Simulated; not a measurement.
## BH₂ClOF₂: molecular dynamics (part 4 of 4)

Continued. System: BH₂ClOF₂. Method: RKS r2SCAN-D4/def2-SVP. It belongs to a series of runs on one base structure; here: dynamics from the highest image of the converged band.

Geometry of the input (Å):
```
B  0.0522  -0.3034  -0.0591
Cl -0.0394  0.1780  2.1025
F  1.1725  0.2338  -0.5087
F  -1.1180  0.0281  -0.5990
O  0.1572  -1.7259  0.3617
H  -0.6642  -2.2008  0.1538
H  0.0891  -1.2394  1.5094
```

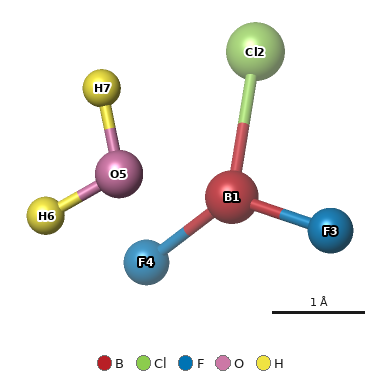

Figure 1. The geometry at step 163 of the log (ball-and-stick view, seen at a tilt; atoms are numbered from 1 in the order of the input).

## Trajectory as extended XYZ, continued
```
7
Properties=species:S:1:pos:R:3:forces:R:3 step=125 time_fs=62.5 energy=-20702.09476 temperature=520.8
B     0.0677   -0.1973    0.2455    0.3392   1.2772  -1.3340
Cl   -0.0549    0.3160    1.9076    0.1216  -0.2632   2.0312
F     1.2078    0.2835   -0.3475   -1.0670  -1.1998  -0.0987
F    -1.1349    0.0033   -0.3690    0.6136  -0.7478  -0.6796
O     0.1583   -2.0581    0.1720    0.1888   1.1607  -0.3402
H    -0.7127   -2.2684   -0.1963   -0.1568  -0.0939  -0.0233
H     0.1510   -2.3612    1.0857   -0.0394  -0.1332   0.4447
7
Properties=species:S:1:pos:R:3:forces:R:3 step=129 time_fs=64.5 energy=-20702.04206 temperature=439.3
B     0.0660   -0.2073    0.2371    0.5026   1.5389  -1.0290
Cl   -0.0550    0.3262    1.9083    0.1408  -0.4103   1.7497
F     1.2231    0.2868   -0.3389   -1.4555  -1.3786  -0.0877
F    -1.1471   -0.0027   -0.3596    0.7997  -0.7672  -0.7504
O     0.1571   -2.0689    0.1558    0.2835   1.1042   0.1455
H    -0.7115   -2.2870   -0.2049   -0.3187  -0.0850  -0.1725
H     0.1338   -2.3683    1.0779    0.0476  -0.0019   0.1445
7
Properties=species:S:1:pos:R:3:forces:R:3 step=132 time_fs=66.0 energy=-20702.01012 temperature=389.8
B     0.0658   -0.2112    0.2284    0.5313   1.6390  -0.6845
Cl   -0.0549    0.3335    1.9101    0.1547  -0.5145   1.5046
F     1.2326    0.2874   -0.3326   -1.6268  -1.4424  -0.1425
F    -1.1552   -0.0083   -0.3536    0.9038  -0.7496  -0.8173
O     0.1566   -2.0752    0.1438   -0.0583   0.8747   0.5172
H    -0.7179   -2.3029   -0.2153   -0.0120   0.0313  -0.0858
H     0.1218   -2.3740    1.0763    0.1072   0.1615  -0.2918
7
Properties=species:S:1:pos:R:3:forces:R:3 step=136 time_fs=68.0 energy=-20701.97797 temperature=340.2
B     0.0672   -0.2114    0.2147    0.4468   1.6631  -0.1424
Cl   -0.0547    0.3427    1.9138    0.1706  -0.6342   1.1665
F     1.2425    0.2857   -0.3244   -1.7061  -1.4390  -0.2813
F    -1.1644   -0.0170   -0.3469    1.0131  -0.6911  -0.9100
O     0.1557   -2.0819    0.1288   -0.4801   0.7120   0.4806
H    -0.7255   -2.3227   -0.2315    0.3975   0.1883   0.0457
H     0.1096   -2.3762    1.0646    0.1582   0.2009  -0.3592
7
Properties=species:S:1:pos:R:3:forces:R:3 step=139 time_fs=69.5 energy=-20701.96867 temperature=325.7
B     0.0693   -0.2076    0.2040    0.2926   1.6073   0.2827
Cl   -0.0545    0.3492    1.9175    0.1797  -0.7038   0.9230
F     1.2476    0.2825   -0.3186   -1.6588  -1.3738  -0.4224
F    -1.1699   -0.0245   -0.3432    1.0814  -0.6250  -0.9725
O     0.1544   -2.0857    0.1183   -0.3830   0.8189   0.1562
H    -0.7224   -2.3332   -0.2429    0.3251   0.1960  -0.0008
H     0.1043   -2.3729    1.0473    0.1631   0.0805   0.0337
7
Properties=species:S:1:pos:R:3:forces:R:3 step=142 time_fs=71.0 energy=-20701.96454 temperature=319.3
B     0.0720   -0.2006    0.1939    0.0657   1.4813   0.6926
Cl   -0.0541    0.3553    1.9218    0.1855  -0.7514   0.7019
F     1.2508    0.2777   -0.3133   -1.5234  -1.2574  -0.5850
F    -1.1743   -0.0327   -0.3405    1.1373  -0.5392  -1.0235
O     0.1525   -2.0884    0.1081    0.0323   1.0092  -0.0640
H    -0.7129   -2.3397   -0.2545   -0.0402   0.1063  -0.1465
H     0.1025   -2.3680    1.0307    0.1429  -0.0488   0.4246
7
Properties=species:S:1:pos:R:3:forces:R:3 step=146 time_fs=73.0 energy=-20701.96824 temperature=325.1
B     0.0756   -0.1868    0.1827   -0.3236   1.1944   1.1794
Cl   -0.0534    0.3627    1.9281    0.1862  -0.7766   0.4542
F     1.2525    0.2692   -0.3073   -1.2206  -1.0316  -0.8173
F    -1.1780   -0.0445   -0.3388    1.1810  -0.3910  -1.0689
O     0.1503   -2.0898    0.0943    0.4596   1.0352   0.2102
H    -0.7027   -2.3451   -0.2752   -0.3708   0.0063  -0.2155
H     0.1046   -2.3628    1.0218    0.0882  -0.0368   0.2579
7
Properties=species:S:1:pos:R:3:forces:R:3 step=149 time_fs=74.5 energy=-20701.97730 temperature=339.0
B     0.0777   -0.1735    0.1770   -0.6401   0.9118   1.4781
Cl   -0.0528    0.3677    1.9332    0.1804  -0.7683   0.3047
F     1.2520    0.2613   -0.3039   -0.9309  -0.8270  -0.9855
F    -1.1792   -0.0539   -0.3389    1.1817  -0.2572  -1.0838
O     0.1492   -2.0893    0.0843    0.3406   0.8297   0.5199
H    -0.7031   -2.3487   -0.2957   -0.1574   0.0584  -0.0296
H     0.1085   -2.3599    1.0218    0.0257   0.0525  -0.2039
7
Properties=species:S:1:pos:R:3:forces:R:3 step=153 time_fs=76.5 energy=-20701.98935 temperature=357.8
B     0.0784   -0.1531    0.1740   -1.0025   0.5227   1.7555
Cl   -0.0518    0.3736    1.9403    0.1630  -0.7288   0.1466
F     1.2499    0.2495   -0.3011   -0.5389  -0.5494  -1.1662
F    -1.1788   -0.0669   -0.3411    1.1329  -0.0626  -1.0747
O     0.1484   -2.0869    0.0721    0.0206   0.5892   0.4810
H    -0.7072   -2.3510   -0.3229    0.2894   0.1790   0.2848
H     0.1144   -2.3543    1.0146   -0.0644   0.0500  -0.4270
7
Properties=species:S:1:pos:R:3:forces:R:3 step=156 time_fs=78.0 energy=-20702.00846 temperature=387.3
B     0.0766   -0.1365    0.1758   -1.1517   0.2706   1.8448
Cl   -0.0509    0.3775    1.9457    0.1422  -0.6832   0.0564
F     1.2475    0.2398   -0.3006   -0.3113  -0.3677  -1.2396
F    -1.1769   -0.0768   -0.3441    1.0555   0.0863  -1.0442
O     0.1479   -2.0841    0.0636    0.0859   0.6031   0.1757
H    -0.7044   -2.3487   -0.3370    0.2884   0.1708   0.3254
H     0.1173   -2.3490    0.9993   -0.1090  -0.0800  -0.1184
7
Properties=species:S:1:pos:R:3:forces:R:3 step=159 time_fs=79.5 energy=-20702.03385 temperature=426.5
B     0.0725   -0.1193    0.1813   -1.1385   0.0668   1.8078
Cl   -0.0499    0.3810    1.9511    0.1142  -0.6260  -0.0057
F     1.2448    0.2297   -0.3014   -0.1958  -0.2237  -1.2372
F    -1.1739   -0.0865   -0.3483    0.9411   0.2342  -0.9934
O     0.1476   -2.0805    0.0554    0.4522   0.7157  -0.0343
H    -0.6960   -2.3428   -0.3446   -0.0542   0.0617   0.1627
H     0.1180   -2.3454    0.9817   -0.1190  -0.2287   0.3000
7
Properties=species:S:1:pos:R:3:forces:R:3 step=163 time_fs=81.5 energy=-20702.07331 temperature=487.6
B     0.0637   -0.0962    0.1942   -0.8428  -0.1534   1.5398
Cl   -0.0485    0.3851    1.9584    0.0659  -0.5321  -0.0338
F     1.2407    0.2159   -0.3047   -0.2510  -0.0863  -1.1003
F    -1.1682   -0.0991   -0.3556    0.7356   0.4306  -0.8947
O     0.1482   -2.0742    0.0445    0.8384   0.6470   0.2728
H    -0.6881   -2.3333   -0.3500   -0.4642  -0.0615  -0.0693
H     0.1151   -2.3482    0.9678   -0.0820  -0.2443   0.2854
7
Properties=species:S:1:pos:R:3:forces:R:3 step=166 time_fs=83.0 energy=-20702.10536 temperature=537.0
B     0.0550   -0.0793    0.2076   -0.4543  -0.3023   1.1789
Cl   -0.0474    0.3877    1.9638    0.0227  -0.4493  -0.0093
F     1.2374    0.2054   -0.3087   -0.4267  -0.0074  -0.9059
F    -1.1629   -0.1079   -0.3623    0.5582   0.5759  -0.7969
O     0.1498   -2.0685    0.0367    0.6002   0.3004   0.6782
H    -0.6924   -2.3273   -0.3550   -0.2702   0.0041  -0.0154
H     0.1108   -2.3563    0.9644   -0.0299  -0.1213  -0.1296
7
Properties=species:S:1:pos:R:3:forces:R:3 step=169 time_fs=84.5 energy=-20702.12334 temperature=564.8
B     0.0454   -0.0629    0.2232   -0.0024  -0.4443   0.7019
Cl   -0.0463    0.3901    1.9692   -0.0237  -0.3596   0.0530
F     1.2336    0.1949   -0.3137   -0.6661   0.0669  -0.6559
F    -1.1570   -0.1161   -0.3700    0.3875   0.7139  -0.6744
O     0.1523   -2.0623    0.0298    0.0920  -0.1016   0.8468
H    -0.7020   -2.3211   -0.3602    0.1806   0.1477   0.1412
H     0.1058   -2.3671    0.9585    0.0320  -0.0230  -0.4125
7
Properties=species:S:1:pos:R:3:forces:R:3 step=173 time_fs=86.5 energy=-20702.12412 temperature=566.0
B     0.0328   -0.0425    0.2461    0.5600  -0.6272  -0.0583
Cl   -0.0449    0.3930    1.9765   -0.0846  -0.2379   0.1830
F     1.2272    0.1811   -0.3214   -0.9872   0.1774  -0.2846
F    -1.1484   -0.1258   -0.3813    0.2106   0.8784  -0.4661
O     0.1557   -2.0544    0.0223   -0.2303  -0.3428   0.6692
H    -0.7083   -2.3077   -0.3624    0.4182   0.2291   0.1467
H     0.1005   -2.3826    0.9379    0.1133  -0.0771  -0.1899
7
Properties=species:S:1:pos:R:3:forces:R:3 step=176 time_fs=88.0 energy=-20702.10851 temperature=541.8
B     0.0245   -0.0287    0.2633    0.8714  -0.7686  -0.6623
Cl   -0.0438    0.3949    1.9821   -0.1257  -0.1510   0.3003
F     1.2211    0.1709   -0.3277   -1.1659   0.2766  -0.0164
F    -1.1417   -0.1319   -0.3904    0.1288   0.9857  -0.2789
O     0.1580   -2.0489    0.0178    0.0051  -0.2837   0.5096
H    -0.7034   -2.2922   -0.3606    0.1227   0.1541  -0.0669
H     0.0992   -2.3960    0.9172    0.1634  -0.2130   0.2145
7
Properties=species:S:1:pos:R:3:forces:R:3 step=180 time_fs=90.0 energy=-20702.06877 temperature=480.6
B     0.0162   -0.0127    0.2839    1.0887  -0.9751  -1.4002
Cl   -0.0426    0.3974    1.9898   -0.1699  -0.0496   0.4453
F     1.2110    0.1578   -0.3360   -1.2587   0.4318   0.2775
F    -1.1325   -0.1382   -0.4031    0.0694   1.1104  -0.0115
O     0.1612   -2.0422    0.0129    0.4396  -0.2821   0.7104
H    -0.6946   -2.2668   -0.3614   -0.3710   0.0217  -0.3349
H     0.1030   -2.4212    0.8970    0.2019  -0.2570   0.3133
7
Properties=species:S:1:pos:R:3:forces:R:3 step=183 time_fs=91.5 energy=-20702.04331 temperature=441.2
B     0.0125   -0.0029    0.2963    1.1023  -1.1351  -1.8168
Cl   -0.0417    0.3992    1.9959   -0.1936   0.0081   0.5096
F     1.2017    0.1486   -0.3419   -1.1969   0.5601   0.4234
F    -1.1255   -0.1415   -0.4126    0.0372   1.1892   0.1777
O     0.1641   -2.0377    0.0103    0.3205  -0.5308   1.0019
H    -0.6957   -2.2468   -0.3695   -0.2566   0.0257  -0.2507
H     0.1109   -2.4463    0.8892    0.1871  -0.1171  -0.0452
7
Properties=species:S:1:pos:R:3:forces:R:3 step=186 time_fs=93.0 energy=-20702.02262 temperature=409.2
B     0.0110    0.0046    0.3050    0.9991  -1.2746  -2.0489
Cl   -0.0410    0.4011    2.0024   -0.2083   0.0423   0.5043
F     1.1911    0.1400   -0.3473   -1.0148   0.6903   0.4897
F    -1.1185   -0.1434   -0.4219   -0.0028   1.2470   0.3380
O     0.1675   -2.0338    0.0091   -0.0917  -0.8058   1.0655
H    -0.7017   -2.2261   -0.3827    0.1911   0.0774   0.0222
H     0.1226   -2.4739    0.8804    0.1274   0.0235  -0.3708
7
Properties=species:S:1:pos:R:3:forces:R:3 step=190 time_fs=95.0 energy=-20702.01028 temperature=390.2
B     0.0120    0.0106    0.3103    0.6984  -1.3856  -2.0088
Cl   -0.0403    0.4035    2.0114   -0.2139   0.0432   0.3624
F     1.1752    0.1298   -0.3537   -0.5837   0.8526   0.4414
F    -1.1091   -0.1438   -0.4338   -0.0844   1.2738   0.4883
O     0.1717   -2.0304    0.0096   -0.3205  -0.8084   0.7579
H    -0.7025   -2.1962   -0.3988    0.4844   0.0480   0.2516
H     0.1423   -2.5103    0.8570    0.0197  -0.0236  -0.2928
7
Properties=species:S:1:pos:R:3:forces:R:3 step=193 time_fs=96.5 energy=-20702.01452 temperature=396.5
B     0.0145    0.0118    0.3096    0.3654  -1.3995  -1.7111
Cl   -0.0399    0.4054    2.0184   -0.2085   0.0115   0.1611
F     1.1625    0.1233   -0.3579   -0.1238   0.9588   0.3007
F    -1.1022   -0.1424   -0.4420   -0.1750   1.2493   0.5473
O     0.1745   -2.0291    0.0112   -0.0073  -0.5398   0.5080
H    -0.6920   -2.1725   -0.4053    0.1937  -0.0682   0.1600
H     0.1577   -2.5381    0.8320   -0.0445  -0.2123   0.0339
7
Properties=species:S:1:pos:R:3:forces:R:3 step=197 time_fs=98.5 energy=-20702.01419 temperature=396.1
B     0.0187    0.0092    0.3035   -0.1750  -1.3437  -1.0200
Cl   -0.0395    0.4079    2.0279   -0.1923  -0.0622  -0.1876
F     1.1454    0.1163   -0.3630    0.6370   1.0760  -0.0077
F    -1.0934   -0.1383   -0.4520   -0.3475   1.1634   0.5524
O     0.1783   -2.0284    0.0145    0.5869  -0.3014   0.5754
H    -0.6739   -2.1437   -0.4098   -0.4113  -0.2302  -0.1035
H     0.1767   -2.5826    0.8003   -0.0977  -0.3019   0.1911
7
Properties=species:S:1:pos:R:3:forces:R:3 step=200 time_fs=100.0 energy=-20702.01011 temperature=389.7
B     0.0216    0.0040    0.2964   -0.5841  -1.2660  -0.3699
Cl   -0.0394    0.4098    2.0350   -0.1775  -0.1311  -0.4681
F     1.1333    0.1124   -0.3668    1.2551   1.1434  -0.2897
F    -1.0871   -0.1336   -0.4588   -0.5216   1.0693   0.5054
O     0.1819   -2.0285    0.0179    0.5506  -0.4525   0.7569
H    -0.6686   -2.1275   -0.4148   -0.3932  -0.2730  -0.0836
H     0.1887   -2.6232    0.7806   -0.1293  -0.0901  -0.0510
```

## Summary

- outcome: finished
- mean temperature over the second half: 496 K
- trajectory: 200 steps, 100 fs
- ensemble: nve
- temperature in the input: 100.0 K
- time step: 0.5 fs
- potential energy (last step): −20702.0101 eV
- mean-field energy (last step): −20701.9811 eV
- largest force (length of the vector) (last step): 1.722 eV/Å
- wall time: 6.9 min (CPU time 13 min)
- peak memory: 0.17 GiB

## Notes

So short a trajectory is not equilibrated.

Hardware: 2 threads of Intel Xeon Platinum 8259CL (Skylake/Cascade Lake). The host was shared with other jobs. The program was a development build.
